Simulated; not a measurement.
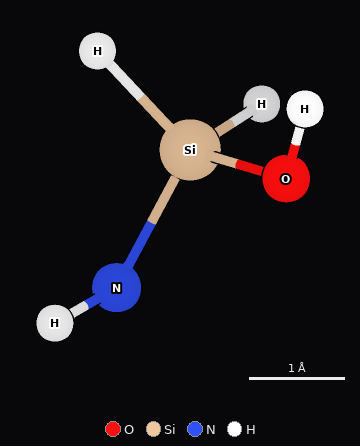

Figure 1. The starting structure (ball-and-stick view, seen at a tilt).

**SiNH4O: geometry relaxation**

The run: geometry relaxation of SiNH4O, multiplicity 2. Method and program: B3LYP/def2-SVP, UKS.

Figures and captions count atoms from 1; the log counts them from 0 in places.

Input:
```yaml
basis:
  gaussian:
    orbitals: def2-SVP
crystal:
  periodic: [false, false, false]
  atoms:
    - symbol: O
      position_ang: [-1.817400, -0.693800, -1.056500]
    - symbol: Si
      position_ang: [-0.576600, 0.373900, -0.851600]
    - symbol: N
      position_ang: [0.693300, -0.382300, 0.009600]
    - symbol: H
      position_ang: [-2.399800, -0.547900, -1.803100]
    - symbol: H
      position_ang: [-1.000200, 1.543800, -0.039500]
    - symbol: H
      position_ang: [-0.142800, 0.831300, -2.203200]
    - symbol: H
      position_ang: [1.159400, -1.127800, -0.493000]
relax: {}
magnetization:
  spin_polarized: true
  initial_magnetization: 1
hamiltonian:
  xc: {name: B3LYP}
```

Hardware: 1 thread of Arm Neoverse V1, 24 GiB of memory available, shared host.

Command:
```bash
dft run input.yaml --threads 1 --pin off --max-ram 3480MiB --events-out events.jsonl --progress --plain --runs-dir runs
```

Output:
```
The last accepted step is kept in runs//last_step.txt (removed where the run ends without a failure and the disk answers)
Functional definition: B3LYP
  name "B3LYP"
  parameter a0 = 0.2
  parameter ax = 0.72
  parameter ac = 0.81
  exchange = (1 - a0 - ax)*slater_x + ax*b88_x + a0*exact_x
  correlation = (1 - ac)*vwn_rpa_c + ac*lyp_c
689 factors; integrals over basis functions are off by at most 4.4e-4 eV
mean field evaluation 1: about -11465.5218 eV, gradient 4.6e1 eV
mean field evaluation 2: about -11448.9006 eV, gradient 7.6e1 eV
mean field evaluation 4: about -11474.2814 eV, gradient 2.2e0 eV
mean field evaluation 8: about -11474.3264 eV, gradient 2.1e-1 eV
mean field evaluation 16: about -11474.3326 eV, gradient 1.2e-3 eV
mean field -11474.33258076 eV, -421.6739447609 hartree, gradient 3.1e-5 eV, S^2 0.752659; 2 other end points of the search recorded, 0 dependent functions left out
the calculation of the forces begins
reference -11474.33279608 eV, -421.6739526738 hartree; 17, 16 occupied and 49, 50 virtual orbitals, 689 factors
relax step   1: F+E_penalty+E_count = -11474.33258076 eV  Δ(F+E_penalty+E_count) = +0.000e0 eV  max|allowed force component| = 9.780e-1 eV/Å  Δτ_max = 0.0000 Å  (45 SCF iters, accepted)
these checks for a lower state are left out or cut short: starts, cluster_reference, orbital_swaps, neighbouring_geometries, increment
689 factors; integrals over basis functions are off by at most 4.4e-4 eV
mean field evaluation 32: about -11474.4117 eV, gradient 4.9e-5 eV
mean field -11474.41172874 eV, -421.6768533954 hartree, gradient 5.2e-5 eV, S^2 0.752903; 0 other end points of the search recorded, 0 dependent functions left out
the calculation of the forces begins
reference -11474.41194457 eV, -421.6768613271 hartree; 17, 16 occupied and 49, 50 virtual orbitals, 689 factors
relax step   2: F+E_penalty+E_count = -11474.41172874 eV  Δ(F+E_penalty+E_count) = -7.915e-2 eV  max|allowed force component| = 7.709e-1 eV/Å  Δτ_max = 0.0905 Å  (34 SCF iters, accepted)
these checks for a lower state are left out or cut short: starts, cluster_reference, orbital_swaps, neighbouring_geometries, increment
689 factors; integrals over basis functions are off by at most 4.5e-4 eV
mean field -11474.36523003 eV, -421.6751445993 hartree, gradient 1.2e-5 eV, S^2 0.753406; 0 other end points of the search recorded, 0 dependent functions left out
the calculation of the forces begins
reference -11474.36544617 eV, -421.6751525427 hartree; 17, 16 occupied and 49, 50 virtual orbitals, 689 factors
relax step   3: F+E_penalty+E_count = -11474.36523003 eV  Δ(F+E_penalty+E_count) = +4.650e-2 eV  max|allowed force component| = 2.396e0 eV/Å  Δτ_max = 0.1957 Å  (39 SCF iters, rejected (line search))
these checks for a lower state are left out or cut short: starts, cluster_reference, orbital_swaps, neighbouring_geometries, increment
689 factors; integrals over basis functions are off by at most 4.4e-4 eV
mean field -11474.46510241 eV, -421.6788148418 hartree, gradient 1.3e-5 eV, S^2 0.753109; 0 other end points of the search recorded, 0 dependent functions left out
the calculation of the forces begins
reference -11474.46531807 eV, -421.6788227670 hartree; 17, 16 occupied and 49, 50 virtual orbitals, 689 factors
relax step   4: F+E_penalty+E_count = -11474.46510241 eV  Δ(F+E_penalty+E_count) = -5.337e-2 eV  max|allowed force component| = 2.783e-1 eV/Å  Δτ_max = 0.0977 Å  (39 SCF iters, accepted)
these checks for a lower state are left out or cut short: starts, cluster_reference, orbital_swaps, neighbouring_geometries, increment
689 factors; integrals over basis functions are off by at most 4.1e-4 eV
mean field -11474.49669406 eV, -421.6799758135 hartree, gradient 4.8e-5 eV, S^2 0.753239; 0 other end points of the search recorded, 0 dependent functions left out
the calculation of the forces begins
reference -11474.49690976 eV, -421.6799837403 hartree; 17, 16 occupied and 49, 50 virtual orbitals, 689 factors
relax step   5: F+E_penalty+E_count = -11474.49669406 eV  Δ(F+E_penalty+E_count) = -3.159e-2 eV  max|allowed force component| = 1.265e-1 eV/Å  Δτ_max = 0.0999 Å  (34 SCF iters, accepted)
these checks for a lower state are left out or cut short: starts, cluster_reference, orbital_swaps, neighbouring_geometries, increment
689 factors; integrals over basis functions are off by at most 3.9e-4 eV
mean field evaluation 64: about -11474.5116 eV, gradient 3.1e-1 eV
mean field -11474.51710169 eV, -421.6807257802 hartree, gradient 5.9e-5 eV, S^2 0.753305; 0 other end points of the search recorded, 0 dependent functions left out
the calculation of the forces begins
reference -11474.51731691 eV, -421.6807336891 hartree; 17, 16 occupied and 49, 50 virtual orbitals, 689 factors
relax step   6: F+E_penalty+E_count = -11474.51710169 eV  Δ(F+E_penalty+E_count) = -2.041e-2 eV  max|allowed force component| = 9.755e-2 eV/Å  Δτ_max = 0.1500 Å  (34 SCF iters, accepted)
these checks for a lower state are left out or cut short: starts, cluster_reference, orbital_swaps, neighbouring_geometries, increment
689 factors; integrals over basis functions are off by at most 3.9e-4 eV
mean field -11474.51696898 eV, -421.6807209030 hartree, gradient 1.0e-5 eV, S^2 0.753320; 0 other end points of the search recorded, 0 dependent functions left out
the calculation of the forces begins
reference -11474.51718513 eV, -421.6807288463 hartree; 17, 16 occupied and 49, 50 virtual orbitals, 689 factors
relax step   7: F+E_penalty+E_count = -11474.51696898 eV  Δ(F+E_penalty+E_count) = +1.327e-4 eV  max|allowed force component| = 2.589e-1 eV/Å  Δτ_max = 0.0841 Å  (35 SCF iters, rejected (line search))
these checks for a lower state are left out or cut short: starts, cluster_reference, orbital_swaps, neighbouring_geometries, increment
689 factors; integrals over basis functions are off by at most 3.8e-4 eV
mean field -11474.52078663 eV, -421.6808611991 hartree, gradient 1.3e-5 eV, S^2 0.753331; 0 other end points of the search recorded, 0 dependent functions left out
the calculation of the forces begins
reference -11474.52100216 eV, -421.6808691195 hartree; 17, 16 occupied and 49, 50 virtual orbitals, 689 factors
relax step   8: F+E_penalty+E_count = -11474.52078663 eV  Δ(F+E_penalty+E_count) = -3.685e-3 eV  max|allowed force component| = 1.105e-1 eV/Å  Δτ_max = 0.0414 Å  (35 SCF iters, accepted)
these checks for a lower state are left out or cut short: starts, cluster_reference, orbital_swaps, neighbouring_geometries, increment
689 factors; integrals over basis functions are off by at most 3.7e-4 eV
mean field -11474.52090506 eV, -421.6808655513 hartree, gradient 8.5e-6 eV, S^2 0.753392; 0 other end points of the search recorded, 0 dependent functions left out
the calculation of the forces begins
reference -11474.52112009 eV, -421.6808734534 hartree; 17, 16 occupied and 49, 50 virtual orbitals, 689 factors
relax step   9: F+E_penalty+E_count = -11474.52090506 eV  Δ(F+E_penalty+E_count) = -1.184e-4 eV  max|allowed force component| = 1.109e-1 eV/Å  Δτ_max = 0.0888 Å  (35 SCF iters, accepted)
these checks for a lower state are left out or cut short: starts, cluster_reference, orbital_swaps, neighbouring_geometries, increment
689 factors; integrals over basis functions are off by at most 3.7e-4 eV
mean field -11474.51477771 eV, -421.6806403753 hartree, gradient 5.5e-5 eV, S^2 0.753307; 0 other end points of the search recorded, 0 dependent functions left out
the calculation of the forces begins
reference -11474.51499315 eV, -421.6806482927 hartree; 17, 16 occupied and 49, 50 virtual orbitals, 689 factors
relax step  10: F+E_penalty+E_count = -11474.51477771 eV  Δ(F+E_penalty+E_count) = +6.127e-3 eV  max|allowed force component| = 4.917e-1 eV/Å  Δτ_max = 0.0624 Å  (30 SCF iters, rejected (line search))
these checks for a lower state are left out or cut short: starts, cluster_reference, orbital_swaps, neighbouring_geometries, increment
689 factors; integrals over basis functions are off by at most 3.7e-4 eV
mean field evaluation 96: about -11474.5158 eV, gradient 4.6e-3 eV
mean field -11474.52285845 eV, -421.6809373371 hartree, gradient 6.4e-5 eV, S^2 0.753348; 0 other end points of the search recorded, 0 dependent functions left out
the calculation of the forces begins
reference -11474.52307372 eV, -421.6809452483 hartree; 17, 16 occupied and 49, 50 virtual orbitals, 689 factors
relax step  11: F+E_penalty+E_count = -11474.52285845 eV  Δ(F+E_penalty+E_count) = -1.953e-3 eV  max|allowed force component| = 6.633e-3 eV/Å  Δτ_max = 0.0312 Å  (31 SCF iters, accepted)
```

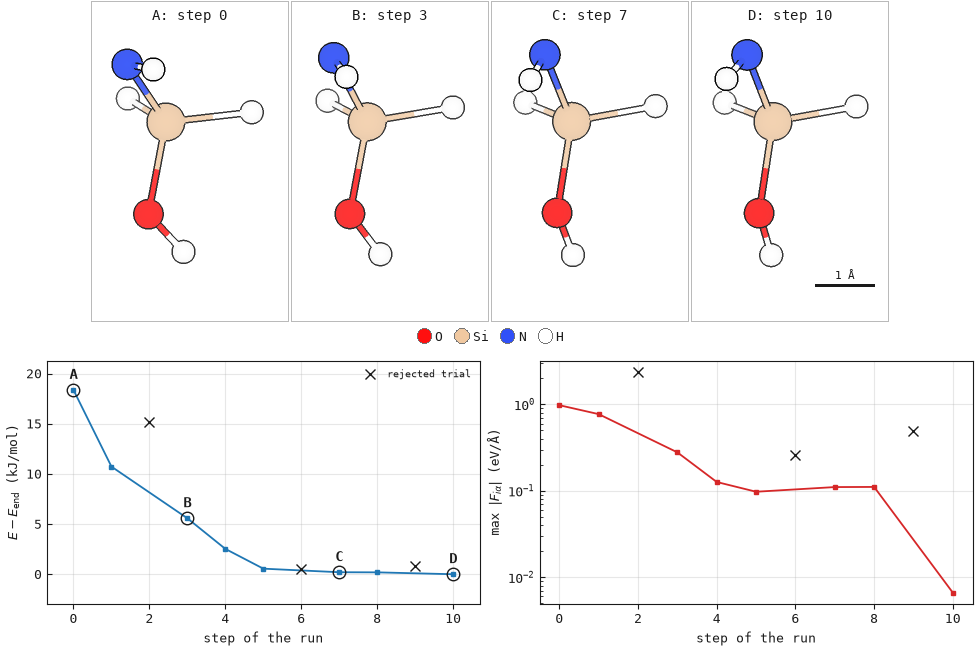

Figure 2. Frames of the relaxation (ball-and-stick view, seen at an oblique angle) above the curves, on which the letters mark them (the first geometry is step 0 here and step 1 in the log).

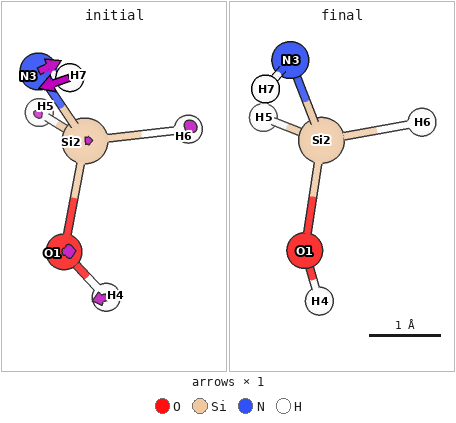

Figure 3. Before (left) and after (right) the relaxation, at one scale (ball-and-stick view, seen at an oblique angle). The pink arrows give the displacements, at true length. After 10 geometry steps the energy has fallen by 18.4 kJ/mol. Largest force component: 0.98 eV/Å at the start, 0.0066 eV/Å at the end. The line search rejected the trial steps at points 2, 6, 9 (counted from 0) and went back. The largest move after the best rigid fit is that of H7, 0.49 Å. By element the largest moves are H 0.49 Å, N 0.38 Å, O 0.24 Å, Si 0.12 Å. Distances before and after: Si2–N3 1.711 → 1.748 Å, O1–Si2 1.650 → 1.670 Å, N3–H7 1.013 → 1.030 Å, Si2–H5 1.486 → 1.495 Å. Among the angles that change: N3–Si2–H6 112.1° → 106.6°, O1–Si2–H6 107.7° → 111.5°, O1–Si2–N3 109.6° → 111.7°. (Atoms are counted from 1 in the order of the input.)

```
689 factors; integrals over basis functions are off by at most 3.7e-4 eV
mean field -11474.52285845 eV, -421.6809373371 hartree, gradient 6.4e-5 eV, S^2 0.753348; 3 other end points of the search recorded, 0 dependent functions left out
the calculation of the forces begins
reference -11474.52307372 eV, -421.6809452483 hartree; 17, 16 occupied and 49, 50 virtual orbitals, 689 factors
Total energy: -11474.52307372 eV, -421.6809452483 hartree
Atom 0 at    -1.679096    -0.791381    -1.245640 Å, force     0.004154    -0.003170     0.003197 eV/Å
Atom 1 at    -0.536614     0.392874    -0.963047 Å, force     0.002858     0.005650    -0.000492 eV/Å
Atom 2 at     0.921054    -0.270920    -0.262624 Å, force    -0.006633    -0.002647    -0.001510 eV/Å
Atom 3 at    -2.528658    -0.543047    -1.628709 Å, force     0.001986    -0.002018     0.000757 eV/Å
Atom 4 at    -1.040915     1.422675    -0.004143 Å, force     0.001901     0.000083    -0.002995 eV/Å
Atom 5 at    -0.130588     1.075271    -2.229347 Å, force    -0.000385     0.000901     0.003675 eV/Å
Atom 6 at     0.910717    -1.288272    -0.103791 Å, force    -0.003882     0.001202    -0.002632 eV/Å
Dipole moment:    -0.395891    -0.061557    -0.150177 e Å
```

Trajectory as extended XYZ (Å, eV, eV/Å), 11 frames, from step=1 to step=11:
```
7
Properties=species:S:1:pos:R:3:forces:R:3 step=1 energy=-11474.33258
O    -1.8174   -0.6938   -1.0565   -0.3034  -0.5006   0.1586
Si   -0.5766    0.3739   -0.8516   -0.8041   0.9780  -0.3585
N     0.6933   -0.3823    0.0096    0.8939  -0.0236   0.8468
H    -2.3998   -0.5479   -1.8031   -0.2186  -0.0028  -0.2117
H    -1.0002    1.5438   -0.0395   -0.0601   0.0513  -0.0478
H    -0.1428    0.8313   -2.2032    0.2441   0.1417  -0.1057
H     1.1594   -1.1278   -0.4930    0.2481  -0.6440  -0.2816
7
Properties=species:S:1:pos:R:3:forces:R:3 step=2 energy=-11474.41173
O    -1.8040   -0.7112   -1.0497   -0.2108  -0.1858  -0.0643
Si   -0.5832    0.3961   -0.8518   -0.3277   0.3831  -0.1809
N     0.7419   -0.3534   -0.0189    0.7709  -0.2746   0.0859
H    -2.4024   -0.5815   -1.7927   -0.0897  -0.0236  -0.0224
H    -1.0293    1.5665   -0.0500   -0.0323  -0.0403   0.0073
H    -0.1176    0.8838   -2.1925    0.1158   0.0319   0.0179
H     1.1106   -1.2032   -0.4816   -0.2262   0.1092   0.1566
7
Properties=species:S:1:pos:R:3:forces:R:3 step=3 energy=-11474.36523 accepted=F
O    -1.7619   -0.7463   -1.0606   -0.0479   0.2125  -0.2678
Si   -0.5827    0.4287   -0.8661    0.2339  -0.2574  -0.0110
N     0.8563   -0.2673   -0.1022    0.1436  -2.2056  -0.8159
H    -2.4106   -0.6193   -1.7691    0.1113  -0.0454   0.1957
H    -1.0718    1.5653   -0.0391    0.0102  -0.0509   0.0298
H    -0.0908    0.9649   -2.1876   -0.1074  -0.0496   0.1051
H     0.9774   -1.3289   -0.4127   -0.3436   2.3964   0.7641
7
Properties=species:S:1:pos:R:3:forces:R:3 step=4 energy=-11474.46510
O    -1.7792   -0.7385   -1.0819   -0.0781  -0.0371  -0.1429
Si   -0.5764    0.3968   -0.8719   -0.1176   0.1611   0.0648
N     0.8099   -0.3024   -0.0631    0.2783  -0.1935  -0.2003
H    -2.4437   -0.5798   -1.7645    0.0313  -0.0197   0.0824
H    -1.0433    1.5405   -0.0423   -0.0482  -0.0260  -0.0105
H    -0.0982    0.9261   -2.1930    0.0511  -0.0131   0.0239
H     1.0469   -1.2455   -0.4208   -0.1168   0.1282   0.1827
7
Properties=species:S:1:pos:R:3:forces:R:3 step=5 energy=-11474.49669
O    -1.7336   -0.7689   -1.1250   -0.0589   0.0633  -0.1125
Si   -0.5678    0.4041   -0.8875    0.1003  -0.0785   0.0176
N     0.8625   -0.2768   -0.1280   -0.0490  -0.0275  -0.1265
H    -2.4718   -0.5620   -1.7136    0.0452  -0.0415   0.0866
H    -1.0755    1.5181   -0.0407    0.0018  -0.0155   0.0184
H    -0.0828    0.9614   -2.1927   -0.0157   0.0343   0.0074
H     0.9849   -1.2786   -0.3498   -0.0237   0.0654   0.1090
7
Properties=species:S:1:pos:R:3:forces:R:3 step=6 energy=-11474.51710
O    -1.6944   -0.7864   -1.1886    0.0065   0.0243  -0.0309
Si   -0.5471    0.3998   -0.9294    0.0423   0.0187   0.0161
N     0.9055   -0.2620   -0.2051   -0.0976  -0.0108  -0.0658
H    -2.5009   -0.5558   -1.6660    0.0155  -0.0170   0.0279
H    -1.0575    1.4649   -0.0184   -0.0057   0.0051   0.0032
H    -0.1087    1.0289   -2.2141   -0.0150   0.0216  -0.0119
H     0.9191   -1.2921   -0.2156    0.0540  -0.0418   0.0615
7
Properties=species:S:1:pos:R:3:forces:R:3 step=7 energy=-11474.51697 accepted=F
O    -1.6862   -0.7818   -1.2231   -0.0090   0.0301  -0.0107
Si   -0.5439    0.4067   -0.9498    0.0683  -0.2589   0.0322
N     0.9025   -0.2841   -0.2400   -0.0025   0.2047  -0.0278
H    -2.5217   -0.5508   -1.6451   -0.0114   0.0131   0.0003
H    -1.0567    1.4517   -0.0123    0.0523  -0.0211  -0.0079
H    -0.1261    1.0626   -2.2290    0.0179   0.0062   0.0514
H     0.9480   -1.3071   -0.1381   -0.1155   0.0258  -0.0375
7
Properties=species:S:1:pos:R:3:forces:R:3 step=8 energy=-11474.52079
O    -1.6879   -0.7883   -1.2078   -0.0262   0.0274  -0.0294
Si   -0.5446    0.3995   -0.9404    0.0257  -0.0060  -0.0070
N     0.9083   -0.2662   -0.2273   -0.0250  -0.1105  -0.0117
H    -2.5114   -0.5547   -1.6539    0.0302  -0.0129   0.0281
H    -1.0520    1.4556   -0.0152   -0.0022  -0.0108   0.0060
H    -0.1166    1.0489   -2.2181   -0.0113   0.0094  -0.0078
H     0.9201   -1.2975   -0.1746    0.0088   0.1033   0.0218
7
Properties=species:S:1:pos:R:3:forces:R:3 step=9 energy=-11474.52090
O    -1.6935   -0.7902   -1.2553    0.0197  -0.0127   0.0128
Si   -0.5408    0.3824   -0.9654    0.0920   0.0518   0.0323
N     0.9273   -0.2659   -0.2628   -0.1109  -0.0364  -0.0410
H    -2.5401   -0.5220   -1.6330    0.0198  -0.0189   0.0097
H    -1.0428    1.4095    0.0010    0.0112  -0.0162  -0.0364
H    -0.1315    1.0651   -2.2328   -0.0141  -0.0068   0.0384
H     0.9374   -1.2817   -0.0889   -0.0178   0.0392  -0.0158
7
Properties=species:S:1:pos:R:3:forces:R:3 step=10 energy=-11474.51478 accepted=F
O    -1.6777   -0.7974   -1.2431    0.4917   0.2845   0.1546
Si   -0.5355    0.4106   -0.9647   -0.2831  -0.4595  -0.0467
N     0.9096   -0.2760   -0.2694    0.1035   0.1075   0.0382
H    -2.5324   -0.5833   -1.6238   -0.1918   0.1060  -0.0941
H    -1.0233    1.4401   -0.0059   -0.0768   0.0421   0.0512
H    -0.1136    1.0937   -2.2180   -0.0258   0.0246  -0.1104
H     0.8887   -1.2905   -0.1123   -0.0177  -0.1051   0.0072
7
Properties=species:S:1:pos:R:3:forces:R:3 step=11 energy=-11474.52286
O    -1.6791   -0.7914   -1.2456    0.0042  -0.0032   0.0032
Si   -0.5366    0.3929   -0.9630    0.0029   0.0056  -0.0005
N     0.9211   -0.2709   -0.2626   -0.0066  -0.0026  -0.0015
H    -2.5287   -0.5430   -1.6287    0.0020  -0.0020   0.0008
H    -1.0409    1.4227   -0.0041    0.0019   0.0001  -0.0030
H    -0.1306    1.0753   -2.2293   -0.0004   0.0009   0.0037
H     0.9107   -1.2883   -0.1038   -0.0039   0.0012  -0.0026
```

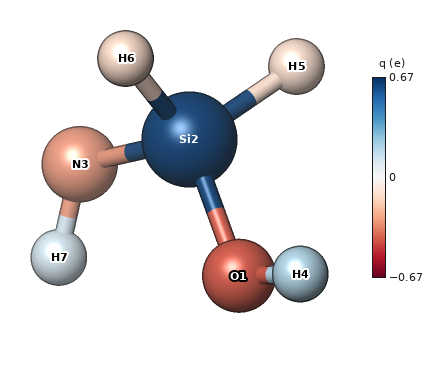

Figure 4. Mulliken charges, as the colour of each atom (ball-and-stick view, seen at a tilt; atoms are numbered from 1 in the order of the input). By element: O −0.41, Si +0.64, N −0.31 and H −0.12 to +0.19 e.

Results in brief:

- outcome: converged
- total energy: −421.680945 hartree
- basis functions: 66
- largest force: 0.007 eV/Å
- ⟨S²⟩: 0.753
- SCF solution under orbital rotations: stable
- dipole moment: 2.06 D
- wall time: 36 s
- peak memory: 0.15 GiB
